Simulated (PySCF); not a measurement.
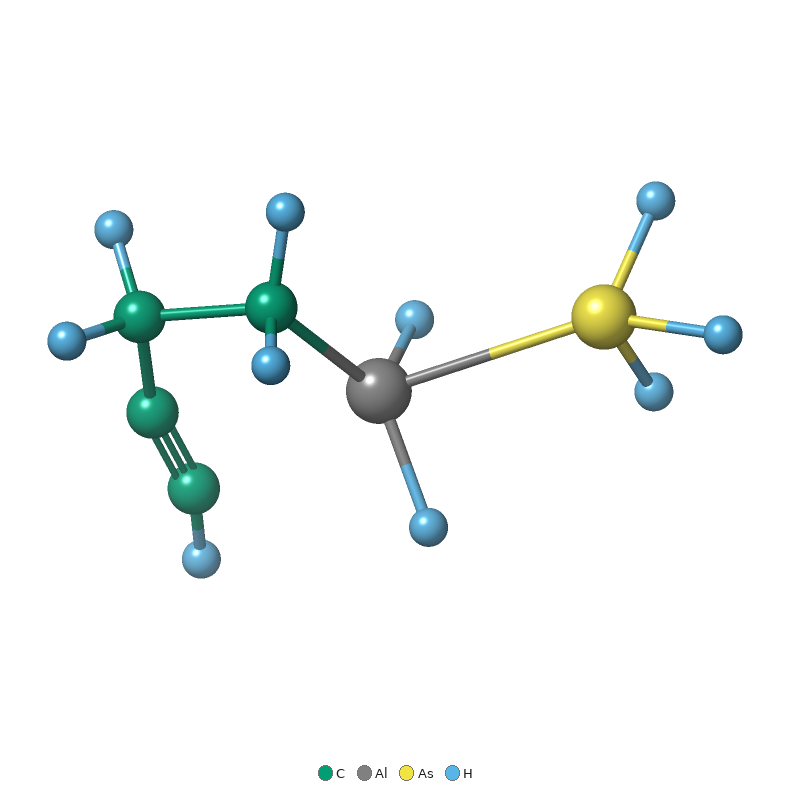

Double and triple bonds are drawn as two and three sticks.

The geometry was computed by an optimisation with GFN2-xTB. No frequency run is at hand to confirm it as a minimum.

Describe the molecule.

Formula C4H10AlAs. SMILES: `C#CC[CH2][AlH2-][AsH3+]`. Among its groups: alkyne. This geometry has C1 symmetry. Coordination, clear cases only: 1 C tetrahedral.

The parts below concern this one geometry. Atoms keep their numbers from picture to picture.

**Shape**

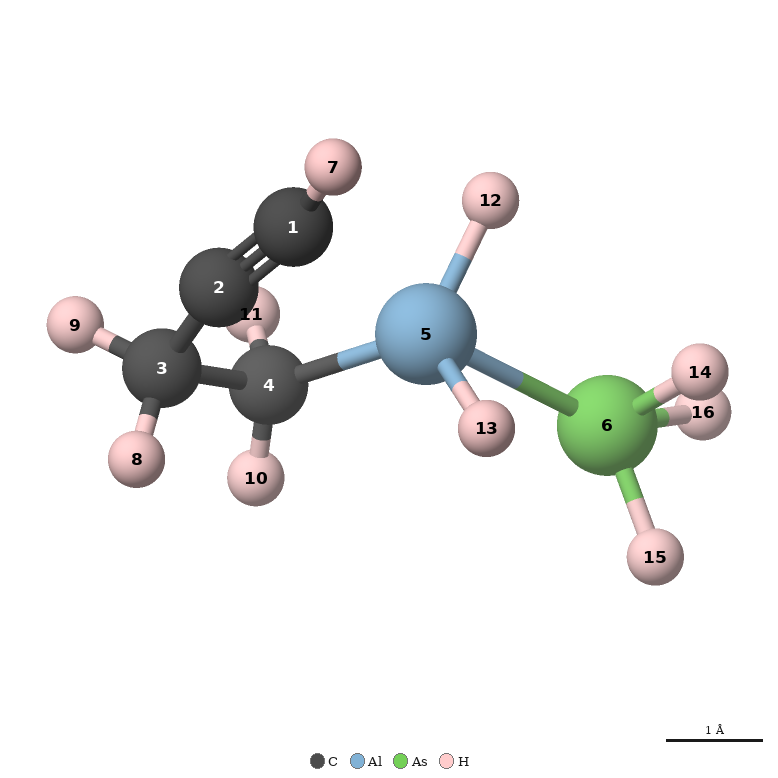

The atoms are numbered. No frequency run is at hand to confirm it as a minimum.

What are the angles C1–C2–C3, C2–C1–H7, C2–C3–C4, C2–C3–H9, C3–C4–Al5, C3–C4–H10, C4–C3–H8, C4–Al5–H12, C4–Al5–H13, Al5–C4–H10, Al5–As6–H14, As6–Al5–H12?

| angle | degrees |
| --- | --- |
| C1–C2–C3 | 164.0 |
| C2–C1–H7 | 163.0 |
| C2–C3–C4 | 104.3 |
| C2–C3–H9 | 110.9 |
| C3–C4–Al5 | 101.7 |
| C3–C4–H10 | 108.7 |
| C4–C3–H8 | 111.1 |
| C4–Al5–H12 | 121.1 |
| C4–Al5–H13 | 120.3 |
| Al5–C4–H10 | 124.3 |
| Al5–As6–H14 | 86.4 |
| As6–Al5–H12 | 86.1 |

**Electronic properties**

No frequency run is at hand to confirm it as a minimum. Method: PBE0/pcSseg-1, gas phase (PySCF 2.14.0).

Predict the main results.

- dipole moment: 1.02 D
- HOMO energy (Kohn–Sham orbital): −7.22 eV
- LUMO energy (Kohn–Sham orbital): −0.35 eV
- HOMO–LUMO gap: 6.87 eV

**NMR shielding**

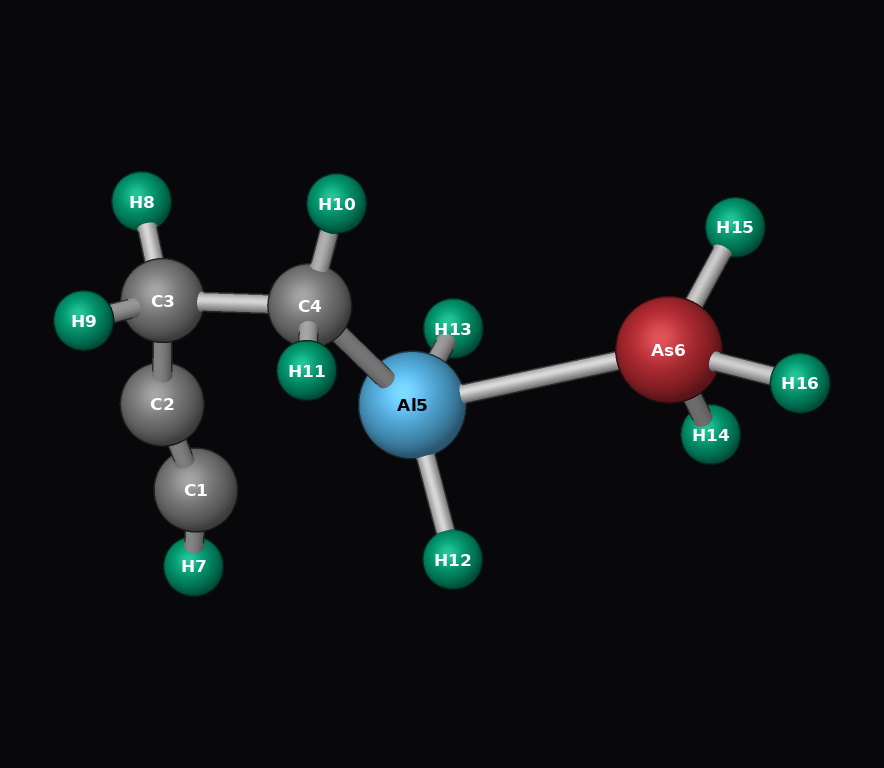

No frequency run is at hand to confirm it as a minimum. Level of theory: GIAO PBE0/pcSseg-1 NMR shielding, non-relativistic, gas phase (PySCF 2.14.0). Principal shieldings σ11 ≤ σ22 ≤ σ33, span Ω = σ33 − σ11, skew κ = 3(σiso − σ22)/Ω.

Give the shielding tensors of the Al atoms.

| atom | σ11 | σ22 | σ33 | σiso | Ω | κ |
| --- | --- | --- | --- | --- | --- | --- |
| Al5 | 397.9 | 490.6 | 524.0 | 470.8 | 126.1 | −0.47 |

Shieldings and span in ppm.

**Bond orders**

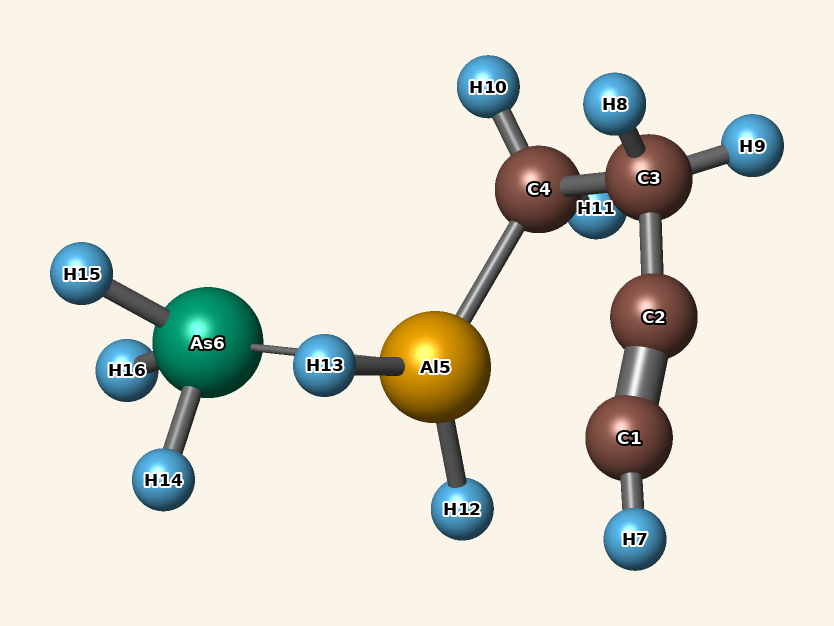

The thickness of each stick grows with its Mayer bond order. No frequency run is at hand to confirm it as a minimum. Method: PBE0/pcSseg-1 (PySCF 2.14.0).

Which bond between heavy atoms has the highest Mayer bond order?

Answer. C1–C2, 2.50, at a length of 1.211 Å.

List the Mayer bond orders of C1–C2, C2–C3, C3–C4, C4–Al5, Al5–As6 (bonds between heavy atoms, one of each equivalent set).

```json
{"bond": "C1–C2", "Mayer order": "2.50", "length (Å)": "1.211"}
{"bond": "C2–C3", "Mayer order": "1.10", "length (Å)": "1.442"}
{"bond": "C3–C4", "Mayer order": "1.00", "length (Å)": "1.558"}
{"bond": "C4–Al5", "Mayer order": "0.76", "length (Å)": "2.027"}
{"bond": "Al5–As6", "Mayer order": "0.17", "length (Å)": "2.670"}
```

**Charges**

The questions are on Mulliken charges. No frequency run is at hand to confirm it as a minimum. Level of theory: PBE0/pcSseg-1, gas phase (PySCF 2.14.0).

List the Mulliken charges.

```csv
atom,value (e)
C1,−0.25
C2,0.00
C3,−0.17
C4,−0.59
Al5,0.81
As6,−0.22
H7,0.10
H8,0.16
H9,0.16
H10,0.12
H11,0.14
H12,−0.25
H13,−0.24
H14,0.09
H15,0.07
H16,0.07
```

Mulliken values depend strongly on the basis set and can even reverse the polarity of a bond. The geometry is semi-empirical. Around Al, As such bond lengths and angles can be off by a tenth of an ångström or more and by several degrees, and values that hang on the shape move with them.

Run time: the PBE0/pcSseg-1 NMR shielding run behind this (16 atoms in its input) took 26 s of wall time on one thread (processor not recorded).
